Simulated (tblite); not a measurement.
```xyz
10
charge 0, multiplicity 1
F    -2.1356   -0.2235    1.2487
C    -1.5656    0.1599    0.0993
F    -1.8295    1.4645   -0.0475
F    -2.1714   -0.4880   -0.8874
C    -0.0905   -0.0976    0.1123
N     0.5915   -0.8423   -0.6935
N     1.8674   -0.7682   -0.2977
C     1.8997    0.0155    0.7264
O     0.6857    0.4821    1.0466
H     2.7571    0.3022    1.2991
```

Describe the molecule in this file.

It has 10 atoms: 3 carbon, 1 hydrogen, 3 fluorine, 2 nitrogen and 1 oxygen (C3HF3N2O). Its SMILES string is `FC(F)(F)c1nnco1`. Independent rings (smallest set): 1 of 5 members, 1 of them aromatic. Among its groups: C–F bond. The point group is Cs. Coordination: 1 C tetrahedral; 2 C trigonal planar; 2 N bent; 1 O bent.

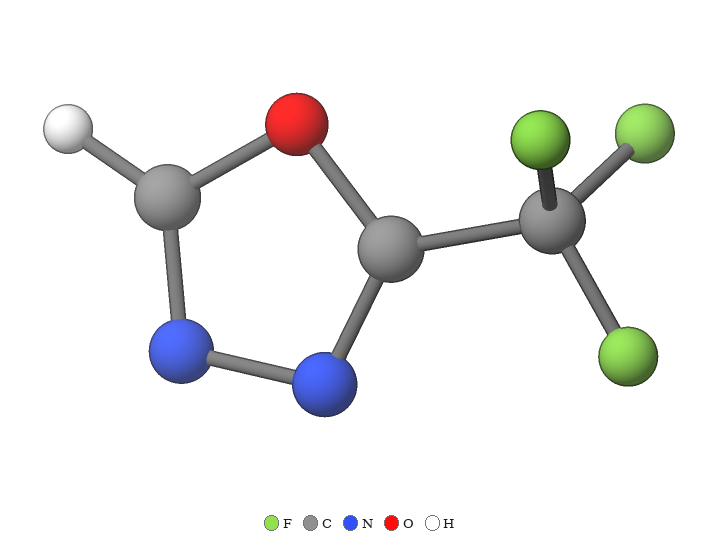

The picture comes from a calculation with tblite.
